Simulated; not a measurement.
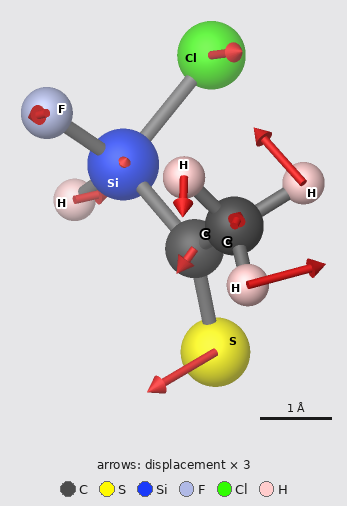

A relaxation of C2H4ClFSSi. The starting structure is drawn; red arrows show the displacements, 3 times their true length. The two geometries are superimposed by the best rigid fit.

A ball-and-stick model, seen from a free direction.

The run prepares the start of a later molecular dynamics calculation, from a guessed geometry.

These are results of RKS PBE0-D4/STO-3G, not measurements. (no spin polarisation; force threshold 0.02 eV/Å; at most 40 steps)

What did the optimiser do to the structure, and how much energy did it gain?

The energy falls by 9.48 kcal/mol in 12 accepted moves (13 points after the start). The largest force component goes from 3.6 to 0.014 eV/Å. The line search rejected the trial step at point 7 of the run, counted from 0. The largest move after the best rigid fit is that of the S atom, 0.42 Å. By element the largest moves are S 0.42 Å, H 0.41 Å, Cl 0.29 Å, C 0.15 Å, F 0.14 Å, Si 0.05 Å. Near-neighbour distances that change, for instance: C–H 1.166 → 1.102 Å, C–H 1.043 → 1.098 Å, C–C 1.499 → 1.536 Å, F–Si 1.666 → 1.630 Å. Bond angles that change, for instance: C–C–Si 123.9° → 113.8°, S–C–Si 116.3° → 122.5°, C–Si–H 118.2° → 112.2°. Among other motions, groups turn about C–C by about 25°.

Limits of the set-up: STO-3G is a minimal basis, so the numbers are rough.

The PBE0-D4/STO-3G relaxation behind this (10 atoms in its input) took 54 s of wall time on one thread of Intel Xeon 6975P-C (Granite Rapids). The command was `dft run input.yaml --threads 1 --pin off --max-ram 2048MiB --backend cpu --events-out ev --progress --plain --runs-dir out`. The host was shared, and the program was a development build.
